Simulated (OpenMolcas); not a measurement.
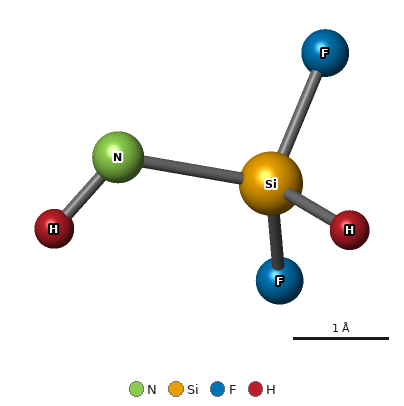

Figure 1. The structure (ball-and-stick view, seen at a tilt). Bond lengths as drawn: F–Si 1.58 to 1.59 Å, H–N 1.02 Å, H–Si 1.47 Å and N–Si 1.73 Å.

## SiNH₂F₂: excited-state calculation (part 1 of 2)

System: SiNH₂F₂, multiplicity 2, SMILES [NH][SiH](F)F.
Method: MC-PDFT (ftPBE)/ANO-XS-VDZP, DKH2 (OpenMolcas 26.06).

The geometry comes from this level: PBE0-D4/def2-TZVP.

## The input
```
* F2H2NSi MC-PDFT

&gateway
  coord
  6
  angstrom
  N       -0.025400       1.001700      -0.903700
  Si       0.188000      -0.244900       0.273000
  F        1.578700      -0.941400      -0.004700
  F       -0.908600      -1.390200       0.207400
  H       -0.977800       1.156700      -1.236500
  H        0.187200       0.354100       1.618300
  basis = ANO-XS-VDZP
  group = NoSym

&seward
  relativistic = R02E00
  gridinput
  Grid=UltraFine
  End of Grid

&rasscf
  fileorb = $CurrDir/step2.RasOrb
  spin = 2
  nactel = 7 0 0
  inactive = 17
  ras2 = 7
  ciroot = 2 2 1
  orblisting = Nothing
  orbappear = Compact
  xmsi

&mcpdft
  ksdft = FT:PBE
  mspdft
```

Run as:
```bash
export MOLCAS_MEM=1860
pymolcas step5.input > step5.log
```

## What the program printed
```
--- Start Module: gateway ---

                                              &GATEWAY

                       available to each process: 1.9 GB of memory, 1 thread

++    Symmetry information:
      ---------------------

                    Character Table for C1

                             E
                    a        1  x, y, xy, Rz, z, xz, Ry, yz, Rx, I
--

++    Basis set information:
      ----------------------

      Basis set label: N.ANO-XS...3S2P1D.

      Electronic valence basis set:
      ------------------
      Associated Effective Charge   7.000000 au
      Associated Actual Charge      7.000000 au
      Nuclear Model: Finite nucleus - Gaussian distribution
        Gaussian exponent, Xi/bohr**(-2):  6.28656E+08

      Shell  nPrim  nBasis  Cartesian Spherical Contaminant
         s       8       3        X
         p       4       2        X
         d       1       1                 X

      Basis set label: SI.ANO-XS...4S3P1D.

      Electronic valence basis set:
      ------------------
      Associated Effective Charge  14.000000 au
      Associated Actual Charge     14.000000 au
      Nuclear Model: Finite nucleus - Gaussian distribution
        Gaussian exponent, Xi/bohr**(-2):  4.34677E+08

      Shell  nPrim  nBasis  Cartesian Spherical Contaminant
         s      11       4        X
         p       7       3        X
         d       1       1                 X

      Basis set label: F.ANO-XS...3S2P1D.

      Electronic valence basis set:
      ------------------
      Associated Effective Charge   9.000000 au
      Associated Actual Charge      9.000000 au
      Nuclear Model: Finite nucleus - Gaussian distribution
        Gaussian exponent, Xi/bohr**(-2):  5.35469E+08

      Shell  nPrim  nBasis  Cartesian Spherical Contaminant
         s       8       3        X
         p       4       2        X
         d       1       1                 X

      Basis set label: H.ANO-XS...2S1P.

      Electronic valence basis set:
      ------------------
      Associated Effective Charge   1.000000 au
      Associated Actual Charge      1.000000 au
      Nuclear Model: Finite nucleus - Gaussian distribution
        Gaussian exponent, Xi/bohr**(-2):  2.12482E+09

      Shell  nPrim  nBasis  Cartesian Spherical Contaminant
         s       4       2        X
         p       1       1        X
--

++    Molecular structure info:
      -------------------------

                    ************************************************
                    **** Cartesian Coordinates / bohr, angstrom ****
                    ************************************************

     Center  Label                x              y              z                     x              y              z
        1      N1              -0.047999       1.892939      -1.707745             -0.025400       1.001700      -0.903700
        2      SI2              0.355269      -0.462794       0.515895              0.188000      -0.244900       0.273000
        3      F3               2.983311      -1.778988      -0.008882              1.578700      -0.941400      -0.004700
        4      F4              -1.717005      -2.627097       0.391929             -0.908600      -1.390200       0.207400
        5      H5              -1.847774       2.185846      -2.336646             -0.977800       1.156700      -1.236500
        6      H6               0.353757       0.669152       3.058144              0.187200       0.354100       1.618300

                    ***************************************
                    *    InterNuclear Distances / bohr    *
                    ***************************************

               1 N1            2 SI2           3 F3            4 F4            5 H5            6 H6
    1 N1       0.000000
    2 SI2      3.264457        0.000000
    3 F3       5.055494        2.985693        0.000000
    4 F4       5.255943        2.998982        4.793006        0.000000
    5 H5       1.928860        4.472772        6.669166        5.534135        0.000000
    6 H6       4.936878        2.782864        4.723832        4.718264        6.020869        0.000000

                    *******************************************
                    *    InterNuclear Distances / angstrom    *
                    *******************************************

               1 N1            2 SI2           3 F3            4 F4            5 H5            6 H6
    1 N1       0.000000
    2 SI2      1.727476        0.000000
    3 F3       2.675252        1.579961        0.000000
    4 F4       2.781325        1.586993        2.536350        0.000000
    5 H5       1.020709        2.366889        3.529171        2.928538        0.000000
    6 H6       2.612483        1.472628        2.499744        2.496798        3.186107        0.000000

                    **************************************
                    *    Valence Bond Angles / degree    *
                    **************************************
                          Atom centers                 Phi
                      3 F3       2 SI2      4 F4       106.43
                      3 F3       2 SI2      6 H6       109.90
                      4 F4       2 SI2      6 H6       109.33
--

            Nuclear Potential Energy            175.74595310 au

--- Stop Module: gateway /rc=_RC_ALL_IS_WELL_ ---

--- Start Module: seward ---

                                              &SEWARD

                       available to each process: 1.9 GB of memory, 1 thread

               SEWARD will generate:
                  Multipole Moment integrals up to order  2
                  Kinetic Energy integrals
                  Nuclear Attraction integrals (finite nuclei - Gaussian type)
                  One-Electron Hamiltonian integrals
                  Velocity integrals
                  Relativistic Douglas-Kroll-Hess integrals:
                    - Parametrization         : EXP
                    - DKH order of Hamiltonian: 2
                    - DKH order of Properties : 0
                         - multipole moment operators
                         - electric potential operators
                         - contact operators
                  Orbital angular momentum around (  0.3881  -0.8205  -0.0180 )
                  Velocity quadrupole around (  0.3881  -0.8205  -0.0180 )
                  Two-Electron Repulsion integrals

                   Integrals are discarded if absolute value <: 1.00E-14
                   Integral cutoff threshold is set to       <: 1.00E-16

            Nuclear Potential Energy            175.74595310 au

      Basis set specifications :
      Symmetry species         a
      Basis functions           70

--- Stop Module: seward /rc=_RC_ALL_IS_WELL_ ---

--- Start Module: rasscf ---

                                              &RASSCF

                       available to each process: 1.9 GB of memory, 1 thread

      Header of the ONEINT file:
      --------------------------

      OrdInt status: non-squared

      Cartesian coordinates in angstrom:
      -----------------------------------------------------
      No.  Label        X            Y            Z
      -----------------------------------------------------
       1   N1        -0.02540000   1.00170000  -0.90370000
       2   SI2        0.18800000  -0.24490000   0.27300000
       3   F3         1.57870000  -0.94140000  -0.00470000
       4   F4        -0.90860000  -1.39020000   0.20740000
       5   H5        -0.97780000   1.15670000  -1.23650000
       6   H6         0.18720000   0.35410000   1.61830000
      -----------------------------------------------------
      Nuclear repulsion energy =  175.74595310

++    Wave function specifications:
      -----------------------------

      Number of closed shell electrons          34
      Number of electrons in active shells       7
      Max number of holes in RAS1 space          0
      Max nr of electrons in RAS3 space          0
      Number of inactive orbitals               17
      Number of active orbitals                  7
      Number of secondary orbitals              46
      Spin quantum number                      0.5
      State symmetry                             1
--

++    Orbital specifications:
      -----------------------

      Symmetry species                           1
                                                 a
      Frozen orbitals                            0
      Inactive orbitals                         17
      Active orbitals                            7
      RAS1 orbitals                              0
      RAS2 orbitals                              7
      RAS3 orbitals                              0
      Secondary orbitals                        46
      Deleted orbitals                           0
      Number of basis functions                 70
--

++    CI expansion specifications:
      ----------------------------

      Number of CSFs                           784
      Number of determinants                  1225
      Number of root(s) required                 2
      Root chosen for geometry opt.              2
      CI roots used                              1     2
      weights                                0.500 0.500
      highest root included in the CI            2
      max. size of the explicit Hamiltonian    200
--

++    Optimization specifications:
      ----------------------------

      RASSCF algorithm: Conventional
      Maximum number of macro iterations       200
      Maximum number of SX iterations          100
      Threshold for RASSCF energy            1.000E-08
      Threshold for max MO rotation          1.000E-01
      Threshold for max BLB element          1.000E-04
      Level shift parameter                  5.000E-01
      Make Quasi-Newton update
--

      The MO-coefficients are taken from the file:
      step2.RasOrb
      Title: RASSCF average (pseudo-natural) orbitals

      Total molecular charge    0.00

      ************************************************************************************************************************
      *                                            Wave function control section                                             *
      ************************************************************************************************************************

                                         RASSCF iterations: Energy and convergence statistics
                                         ----------------------------------------------------

          iter iter root      energy       change     param      element    value   shift minimum  type update hh:mm:ss
 Nr of preliminary CI iterations:   4
        1   1    5    0  -544.33554795    0.00E+00  -5.33E-05   20  58 1 -1.31E-05   0.26   0.00    SX    NO    0:00:00
        2   1    4    0  -544.33554795   -3.38E-09   2.48E-05   20  25 1 -4.13E-06   0.26   0.00    SX    NO    0:00:00
        3   1    4    0  -544.33554795   -3.97E-10   1.22E-05   17  23 1  2.04E-06   0.26   0.00    SX    NO    0:00:00
        4   4    5    0  -544.33554812   -1.65E-07* -3.56E-05   20  58 1  1.16E-05   0.26   0.00    SX    NO    0:00:00
        5   1    4    0  -544.33554812   -1.89E-09  -2.26E-05   17  27 1 -3.54E-06   0.26   1.29    QN   YES    0:00:00
      Convergence after  5 iterations
        6   1    4    0  -544.33554812   -2.39E-10  -2.26E-05   20  49 1 -1.31E-06   0.26   1.29    QN   YES    0:00:00

 =======================================================================

           Do_Rotate.txt is found in scratch directory.
           Following properties are for XMS intermediate states.

 =======================================================================

      ************************************************************************************************************************
                                                      Wave function printout:
                       occupation of active orbitals, and spin coupling of open shells (u,d: Spin up or down)
      ************************************************************************************************************************

      Note: transformation to natural orbitals
      has been made, which may change the order of the CSFs.

      printout of CI-coefficients larger than  0.05 for root  1
      energy=    -544.349147
      conf/sym  1111111     Coeff  Weight
             1  222u000   0.98601 0.97221
            75  u220d0u   0.05152 0.00265
           125  022u200   0.07505 0.00563

      printout of CI-coefficients larger than  0.05 for root  2
      energy=    -544.321949
      conf/sym  1111111     Coeff  Weight
             2  22u2000   0.98323 0.96674
            61  22u0002  -0.06789 0.00461
           197  02u2200   0.07367 0.00543

      Natural orbitals and occupation numbers for root  1
      sym 1:   1.977907   1.980525   1.996741   0.994218   0.022542   0.020123   0.007944

      Natural orbitals and occupation numbers for root  2
      sym 1:   1.976349   1.986308   0.998192   1.977444   0.022982   0.016920   0.021805

      ************************************************************************************************************************
      *                                                    Final results                                                     *
      ************************************************************************************************************************

++    Final optimization conditions:
      ------------------------------
```

Run time: the OpenMolcas run behind this (6 atoms in its input) needed 6.6 s of wall time on one thread of Intel Xeon 6975P-C (Granite Rapids). The host was shared with other jobs.
